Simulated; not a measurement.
# BaTiO3 (Barioperovskite, Amm2): zone-centre modes under pressure, part 2 of 4

Wanted: Grüneisen parameters and pressure coefficients of the modes of BaTiO3 (Barioperovskite, Amm2).

DFT LDA, scalar-relativistic, plane waves, PAW; PAW set soft_1.

So far. Step 4 (Tight relaxation): The largest force component left is 0.52 meV/Å and the pressure is 0.000 GPa, within the tolerances set. The cell now holds 12.28 Å³/atom.

## Step 5: Modes at rest

The modes at rest are the reference of the series, and the response to a field gives the dielectric tensor and the Born charges.

input.yaml

```yaml
crystal:
  lattice:
    - [3.9241903916, 0.0, 0.0]
    - [0.0, 2.7940537596, 2.7989758211]
    - [0.0, -2.7940537596, 2.7989758211]
  atoms:
    - { symbol: O, position: [0.0, 0.4933467996, 0.4933467996] }
    - { symbol: O, position: [0.5, 0.4944833294, 0.988917107] }
    - { symbol: O, position: [0.5, 0.988917107, 0.4944833294] }
    - { symbol: Ti, position: [0.5, 0.5150585038, 0.5150585038] }
    - { symbol: Ba, position: [0.0, 0.0050742599, 0.0050742599] }
kpoints:
  mp_grid: { grid: [8, 8, 8] }
hamiltonian:
  xc: lda
  pseudopotentials: { kind: paw, paw: { folder: soft_1 }, xc_functional: pbe }
scf:
  occupations: { method: fixed }
output:
  eigenvalues: true
phonons:
  method: dfpt
  dielectric: true
  rigid_motions: translations
  raman: true
```

Run with:

```console
$ dft run input.yaml --threads 4 --pin off --max-ram 16384MiB --backend cpu --events-out ev --progress --plain --runs-dir out
```

Numbers of over 12 decimals in the logs are rounded to 6 here.

Log:

```text
[...]
Crystal: 5 atoms, lattice volume = 61.378 Å³
Basis set: ecut = 420 eV, 1213 PW (Γ), exchange–correlation on 54×54×54 points (8 copies of the dense FFT grid, shifted against one another)
Bands: 25, of which v1, the nominal top of the filled ones, is band 20 counted from 1 (19 counted from 0)
Symmetry: 4 space group operations
k-points: 260 of 512 (irreducible under 1 space group operation, time reversal used)
[...]
SCF iter   1: F=—  HF=-9905.107276 eV  |F-HF|=—  |Δ(HF+E_count)|=         —  Δρ=5.42e-2  dr2=1.87e0  ethr=3.10e-3  ⟨swp⟩=4.8  Hψ=25248  notcnv=0  defer=545
[...]
SCF iter  11: F=-9904.640021 eV  HF=-9904.640021 eV  |F-HF|=0.00e0  |Δ(HF+E_count)|=  6.91e-11  Δρ=1.18e-7  dr2=1.06e-11  ethr=1.00e-12  ⟨swp⟩=11.8  Hψ=41321  notcnv=0
SCF 1 converged in 11 iterations: F = -9904.640021 eV  dr2 = 1.06e-11
[...]
NSCF: frozen V_eff on 2 k-points
DFPT response loops at Γ: preconditioner auto → none (the input reference at scf.mixing.eps_inf says where Resta's filter doesn't serve); β = 0.50; Broyden in place of MSR1
── the response to a field inside a basis, on 8×8×8 k-points: an SCF that follows is theirs, and a resumed run solves both again ──
Bands: 21, of which v1, the nominal top of the filled ones, is band 20 counted from 1 (19 counted from 0)
k-points: 80 of 512 (time reversal used)
[...]
Eigensolver: Dense (80 Hₖ)
SCF iter   1: F=—  HF=-9904.636538 eV  |F-HF|=—  |Δ(HF+E_count)|=         —  Δρ=4.73e-4  dr2=2.53e-5  ethr=1.00e-1
[...]
SCF iter   8: F=-9904.636530 eV  HF=-9904.636530 eV  |F-HF|=5.46e-12  |Δ(HF+E_count)|=  2.00e-11  Δρ=7.31e-8  dr2=3.41e-12  ethr=1.00e-12
SCF 1 converged in 8 iterations: F = -9904.636530 eV  dr2 = 3.41e-12
[...]
SCF converged after 11 iterations
Free energy (F): -9904.640021 eV
[...]
Internal energy: -9904.640021 eV  (E = F + TS)
E sigma→0 (E₀):  -9904.640021 eV
Fermi energy:    10.516474 eV
[...]
--- Band table (eV; the first three rows and the last of 260) ---
  k-point 0: bands = [... 16 lower, 9.2972, 10.2568, 10.2645, 10.3379, 12.5482, 12.6789, 12.7376, 15.0671, ... 1 higher]
  k-point 1: bands = [... 16 lower, 9.1786, 9.9360, 10.1662, 10.2530, 12.6193, 12.9274, 12.9707, 15.0756, ... 1 higher]
  k-point 2: bands = [... 16 lower, 8.8957, 9.3099, 9.9653, 10.0542, 12.6726, 13.5590, 13.5610, 15.0765, ... 1 higher]
  k-point 259: bands = [... 16 lower, 8.2201, 10.4324, 10.5065, 10.5165, 15.0476, 15.0686, 15.1215, 17.3963, ... 1 higher]
--- Phonons (Γ-DFPT): 12 representative perturbations + reference, on 260 of 512 k-points (Σ response iterations 37) ---
  k mesh reduced under 1 symmetry operation, with k and −k counted as one. Each operation leaves every solved perturbation unchanged. A smaller set is not considered because the run solves the response to a homogeneous field
  ASR residual: 5.204e-5 → 0.000e0 eV/Å²; symmetrization residual: 2.507e-5 eV/Å²
  ASR residual per site (eV/Å²): 5.20e-5 2.63e-5 2.63e-5 2.93e-5 4.36e-5
  Γ frequencies (cm⁻¹): -68.65 0.00 0.00 0.00 168.79 175.96 178.84 196.80 234.61 283.31 289.25 295.63 481.42 484.93 510.34
  ε∞ (high-frequency dielectric tensor):
        6.510488     0.000000     0.000000
        0.000000     6.314727     0.000000
        0.000000     0.000000     6.047361
  softest optical mode at Γ: -68.65 cm⁻¹; the repairs (sum rule, projections) moved no ω² at Γ by more than (2.70 cm⁻¹)²
  Born effective charges Z* (e; rows j = field, columns β = displacement):
    site 0:
        -5.62787    0.00000   -0.00000
         0.00000   -2.06622    0.00000
         0.00000    0.00000   -2.07766
    site 1:
        -2.11767    0.00000    0.00000
         0.00000   -3.76718    1.64180
         0.00000    1.52564   -3.48692
    site 2:
        -2.11767    0.00000    0.00000
         0.00000   -3.76718   -1.64180
         0.00000   -1.52564   -3.48692
    site 3:
         7.09225    0.00000   -0.00000
         0.00000    6.78262    0.00000
         0.00000    0.00000    6.25651
    site 4:
         2.77096    0.00000   -0.00000
         0.00000    2.81795    0.00000
         0.00000    0.00000    2.79500
  Z* charge neutrality: 1.082e-3 e pre-enforcement
  solved inside a basis spanned on kpoints, on 8×8×8 k-points: ε∞ is read to err by 2.7e-2, Z* by 3.4e-2 e (field_mesh: kpoints solves on kpoints); Z* is corrected for what the basis lacks
  Raman tensors (in the event stream and the table raman_tensors.tsv): an entry may err by 1.7e0 Å², one of the second-order susceptibility by 2.0e0 pm/V (basis, points and sum rule); their sum over the sites missed zero by 7.169e-5 Å² ahead of its enforcement
  optical modes at Γ without the LO–TO term, one row a degenerate level:
      ω (cm⁻¹)  modes    IR ((D/Å)²/amu)  static Raman (Å⁴/amu)  depolarisation
        -68.65      1            77.6069               117.2010           0.750
        168.79      1            32.9773                67.2953           0.750
        175.96      1             8.7708                22.3382           0.035
        178.84      1             1.5895                 0.2071           0.750
        196.80      1            37.6042               249.7622           0.750
        234.61      1            50.4146              1189.6320           0.031
        283.31      1             0.1018                 0.0801           0.750
        289.25      1             0.0000                15.5347           0.750
        295.63      1             0.0539                17.9547           0.750
        481.42      1             4.9433                12.4166           0.750
        484.93      1             7.6828                86.8594           0.750
        510.34      1             8.9429               726.4005           0.018
  optical modes at Γ + LO–TO along q̂ = [1.0000, 0.0000, 0.0000]:
      ω (cm⁻¹)  modes    IR ((D/Å)²/amu)  static Raman (Å⁴/amu)  depolarisation
        168.79      1            32.9773                67.2953           0.750
        175.96      1             8.7708                22.3382           0.035
        176.55      1             0.0143                 4.1330           0.750
        196.80      1            37.6042               249.7622           0.750
        234.61      1            50.4146              1189.6320           0.031
        283.31      1             0.1018                 0.0801           0.750
        289.25      1             0.0000                15.5347           0.750
        295.63      1             0.0539                17.9547           0.750
        453.66      1             3.8405                 0.0112           0.750
        484.93      1             7.6828                86.8594           0.750
        510.34      1             8.9429               726.4005           0.018
        686.40      1            80.2849                20.2360           0.750
  optical modes at Γ + LO–TO along q̂ = [0.0000, 1.0000, 0.0000]:
      ω (cm⁻¹)  modes    IR ((D/Å)²/amu)  static Raman (Å⁴/amu)  depolarisation
        -68.65      1            77.6069               117.2010           0.750
        175.96      1             8.7708                22.3382           0.035
        178.84      1             1.5895                 0.2071           0.750
        182.19      1             0.0121                22.1942           0.750
        234.61      1            50.4146              1189.6320           0.031
        283.17      1             0.0019                 0.9852           0.750
        289.25      1             0.0000                15.5347           0.750
        295.63      1             0.0539                17.9547           0.750
        450.34      1             3.3595                 0.9297           0.750
        481.42      1             4.9433                12.4166           0.750
        510.34      1             8.9429               726.4005           0.018
        705.48      1            74.9925               144.7416           0.750
  optical modes at Γ + LO–TO along q̂ = [0.0000, 0.0000, 1.0000]:
      ω (cm⁻¹)  modes    IR ((D/Å)²/amu)  static Raman (Å⁴/amu)  depolarisation
        -68.65      1            77.6069               117.2010           0.750
        168.79      1            32.9773                67.2953           0.750
        178.84      1             1.5895                 0.2071           0.750
        185.15      1             0.0332                75.9143           0.035
        196.80      1            37.6042               249.7622           0.750
        283.31      1             0.1018                 0.0801           0.750
        289.25      1             0.0000                15.5347           0.750
        295.57      1             0.0007                16.5945           0.676
        462.42      1             4.7464                30.8446           0.007
        481.42      1             4.9433                12.4166           0.750
        484.93      1             7.6828                86.8594           0.750
        700.12      1            63.4019               806.6764           0.017
```

The job ended after 7.3 min (4 threads of Arm Neoverse V1, shared host; peak memory 2 GiB; 28 min of CPU time).

This step gave:

- sum-rule residual before enforcement: 5.20e-5 eV/Å²
- miss of the charge sum rule: 0.001082 e
- estimated error of the dielectric tensor: 0.02669
- estimated error of the Born charges: 0.03359 e
- point group: mm2
- highest optical mode at the zone centre (no LO-TO term): 510.3 cm⁻¹
- lowest optical zone-centre mode: -68.65 cm⁻¹
- mean high-frequency dielectric constant: 6.291
- largest Born charge (third of the trace): 6.710 e
- top of the zone-centre spectrum with the field: 705.5 cm⁻¹

Without the LO-TO term. Patterns of degenerate modes are one choice out of their space. Modes at Γ, with each element's share of the kinetic energy (negative means imaginary):

```
mode  frequency (cm⁻¹)  symmetry  O %  Ti %  Ba %
   1             -68.7        B1   55    45     0
   2               0.0  acoustic   21    21    59
   3               0.0  acoustic   21    21    59
   4               0.0  acoustic   21    21    59
   5             168.8        B2   69     1    30
   6             176.0        A1   43    17    40
   7             178.8        B1   26    33    41
   8             196.8        B2   11    78    11
   9             234.6        A1   37    62     1
  10             283.3        B2  100     0     0
  11             289.2        A2  100     0     0
  12             295.6        A1  100     0     0
  13             481.4        B1   99     1     0
  14             484.9        B2  100     0     0
  15             510.3        A1  100     0     0
```

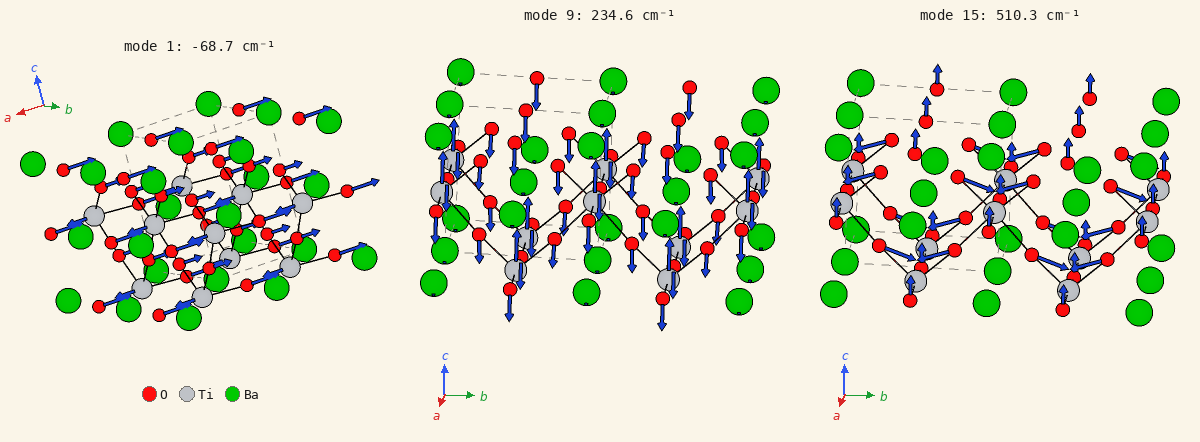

Displacement patterns of modes 1, 9 and 15 at Γ; arrows are exaggerated. 2×2×1 conventional cells are drawn. Some periodic images of atoms are drawn too.

Optical modes at the zone centre, without and with the macroscopic field of the longitudinal modes; each column is sorted by frequency, so a row need not hold one and the same mode. Modes with and without the field, by row:

| rank among optical modes | no field (cm⁻¹) | q along (1, 0, 0) (cm⁻¹) | q along (0, 1, 0) (cm⁻¹) | q along (0, 0, 1) (cm⁻¹) |
| --- | --- | --- | --- | --- |
| 1 | -68.7 | 168.8 | -68.7 | -68.7 |
| 2 | 168.8 | 176 | 176 | 168.8 |
| 3 | 176 | 176.6 | 178.8 | 178.8 |
| 4 | 178.8 | 196.8 | 182.2 | 185.2 |
| 5 | 196.8 | 234.6 | 234.6 | 196.8 |
| 6 | 234.6 | 283.3 | 283.2 | 283.3 |
| 7 | 283.3 | 289.2 | 289.2 | 289.2 |
| 8 | 289.2 | 295.6 | 295.6 | 295.6 |
| 9 | 295.6 | 453.7 | 450.3 | 462.4 |
| 10 | 481.4 | 484.9 | 481.4 | 481.4 |
| 11 | 484.9 | 510.3 | 510.3 | 484.9 |
| 12 | 510.3 | 686.4 | 705.5 | 700.1 |

Born charge (rows field, columns displacement) (e), principal values of the symmetric part by kind of site:

| atom | atoms with these values | low | middle | high | mean |
| --- | --- | --- | --- | --- | --- |
| O1 | 1 | -5.63 | -2.08 | -2.07 | -3.26 |
| O2 | 2 | -5.22 | -2.12 | -2.04 | -3.12 |
| Ti4 | 1 | 6.26 | 6.78 | 7.09 | 6.71 |
| Ba5 | 1 | 2.77 | 2.79 | 2.82 | 2.79 |

In full for O1:

```
-5.63  0.00  0.00
 0.00 -2.07  0.00
 0.00  0.00 -2.08
```

High-frequency dielectric tensor:

```
6.51 0.00 0.00
0.00 6.31 0.00
0.00 0.00 6.05
```

Transverse modes; imaginary modes are left out. Infrared lines, with heights relative to the strongest:

```csv
position (cm⁻¹),label,relative intensity
169,B2,65
176,A1,17
179,B1,3.2
197,B2,75
235,A1,100
283,B2,0.2
289,A2,0.0
296,A1,0.1
481,B1,10
485,B2,15
510,A1,18
```

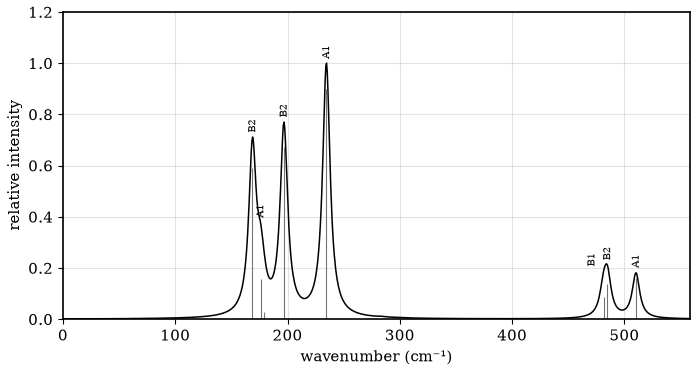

The infrared spectrum, broadened with Lorentzians of width 8 cm⁻¹; bars mark the lines.

Activity x (w_L - w)^4 (n + 1)/w, 532 nm, 300 K; imaginary modes are left out; the tensors are static ones, while 532 nm light lies above the computed direct gap, where resonance would change the heights; modes without the macroscopic field alone. Lines of the Raman spectrum (strongest = 100):

| position (cm⁻¹) | label | relative intensity |
| --- | --- | --- |
| 169 | B2 | 10 |
| 176 | A1 | 3.0 |
| 179 | B1 | 0.0 |
| 197 | B2 | 28 |
| 235 | A1 | 100 |
| 283 | B2 | 0.0 |
| 289 | A2 | 0.9 |
| 296 | A1 | 1.1 |
| 481 | B1 | 0.4 |
| 485 | B2 | 2.5 |
| 510 | A1 | 20 |

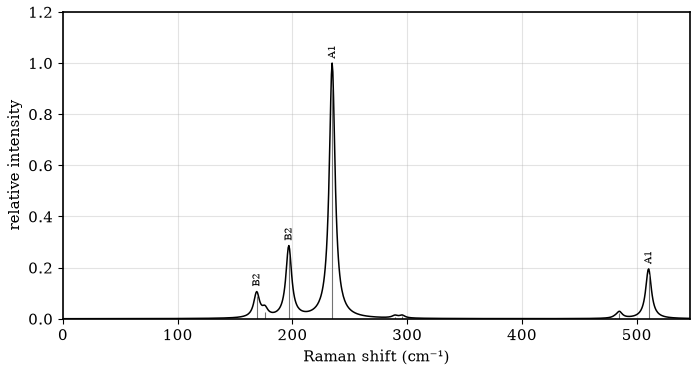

The Raman spectrum, broadened with Lorentzians of width 6 cm⁻¹; bars mark the lines.

Before it was imposed, the acoustic sum rule was missed by 5.2e-5 eV/Å² and the charge sum rule by 0.0011 e. Small misses are needed for a sound result but don't prove that mesh and cutoff are converged. The lowest optical mode is imaginary, 68.7i cm⁻¹, so the energy falls along it.

## Step 6: Relaxation of a member: 1.06 times the volume at rest

The cell is set to 1.06 times the volume at rest, and shape and atoms relax at that volume.

input.yaml, the sections that differ from step 5:

```yaml
crystal:
  lattice:
    - [3.9669052705, 0.0, 0.0]
    - [0.0, 2.8564917713, 2.8708138525]
    - [0.0, -2.8564917713, 2.8708138525]
  atoms:
    - { symbol: O, position: [0.0, 0.4900006973, 0.4900006973] }
    - { symbol: O, position: [0.5, 0.4934511718, 0.9815648504] }
    - { symbol: O, position: [0.5, 0.9815648504, 0.4934511718] }
    - { symbol: Ti, position: [0.5, 0.5226918507, 0.5226918507] }
    - { symbol: Ba, position: [0.0, 0.0091714294, 0.0091714294] }
output:
  forces: true
  stress: true
  eigenvalues: true
relax:
  adjacent_minimum: "off"
  f_tol: 0.001
  max_steps: 60
  cell: { stress_tol: 0.01, fix: [volume] }
# kpoints, hamiltonian, scf: as in step 5
# phonons: removed
```

Log:

```text
[...]
Crystal: 5 atoms, lattice volume = 65.061 Å³
Basis set: ecut = 420 eV, 1285 PW (Γ)
Bands: 25, of which v1, the nominal top of the filled ones, is band 20 counted from 1 (19 counted from 0)
Symmetry: 4 space group operations
[...]
k-points: 105 of 512 (time reversal used)
[...]
cell:  # Å, volume = 65.0609 Å³
    - [3.944438, 0, 0]
    - [0, 2.861559, 2.882054]
    - [0, -2.861559, 2.882054]
  atoms:
    - { symbol: O, position: [0, 0.488257, 0.488257] }
    - { symbol: O, position: [0.500000, 0.493333, 0.977925] }
    - { symbol: O, position: [0.500000, 0.977925, 0.493333] }
    - { symbol: Ti, position: [0.500000, 0.525936, 0.525936] }
    - { symbol: Ba, position: [0, 0.011429, 0.011429] }
[key lines of the parts left out:]
SCF converged after 6 iterations
Free energy (F): -9904.555494 eV
Fermi energy:    9.684346 eV
P = ⅓ Tr σ = -6.7054 GPa (-67.054 kbar)
```

It took 53 s on 4 threads; peak memory 0.53 GiB.

Relaxation path:

```
step  energy less that of the first step (eV)  largest force component (eV/Å)  pressure (GPa)  volume (Å³)
   1                                   0.0000                          0.1881           -7.92        65.06
   2                                  -0.0008                          0.2416           -7.69        65.06
   3                                  -0.0022                          0.1894           -7.49        65.06
   4                                  -0.0042                          0.0548           -6.82        65.06
   5                                  -0.0045                          0.0310           -6.77        65.06
   6                                  -0.0046                          0.0164           -6.67        65.06
   7                                  -0.0046                          0.0004           -6.72        65.06
  8*                                  -0.0047                          0.0004           -6.72        65.06
   9                                  -0.0047                          0.0003           -6.71        65.06
 10*                                  -0.0047                          0.0003           -6.71        65.06
```

Relaxation steps marked * repeat the geometry before them on a plane-wave basis chosen anew for their cell, so energy and pressure can jump there.

The run keeps the 4 symmetry operations that it works with, so distortions that break them were not tested.

```csv
"conventional cell, symmetrised",before,after,change
a (Å),3.967,3.944,-0.6 %
b (Å),5.713,5.723,+0.2 %
c (Å),5.742,5.764,+0.4 %
volume (Å³/atom),13.01,13.01,-0.0 %
```

The atoms that moved most (Å, as changes of fractional coordinates times the final cell):

```csv
atom,dx,dy,dz,length
Ti4,0.000,0.000,0.019,0.019
O3,0.000,-0.010,-0.011,0.015
O2,0.000,0.010,-0.011,0.015
Ba5,0.000,0.000,0.013,0.013
O1,0.000,0.000,-0.010,0.010
```

Numbers from this step:

```
pressure          : -6.705 GPa
gap on the k-mesh : 2.304 eV
volume per atom   : 13.01 Å³
```

The largest force component left is 0.29 meV/Å, at a pressure of -6.71 GPa.

(Part 2 of 4 ends here.)

[Logs are printed without paths, hosts, clocks, repeated set-up lines and the standing remarks that a program may print on its own settings, such as how far it seeks lower states.]

[Hosts, paths, dates, database ids (printed as entryN), source tags and the programs' standing remarks are cut or masked in the printed files.]
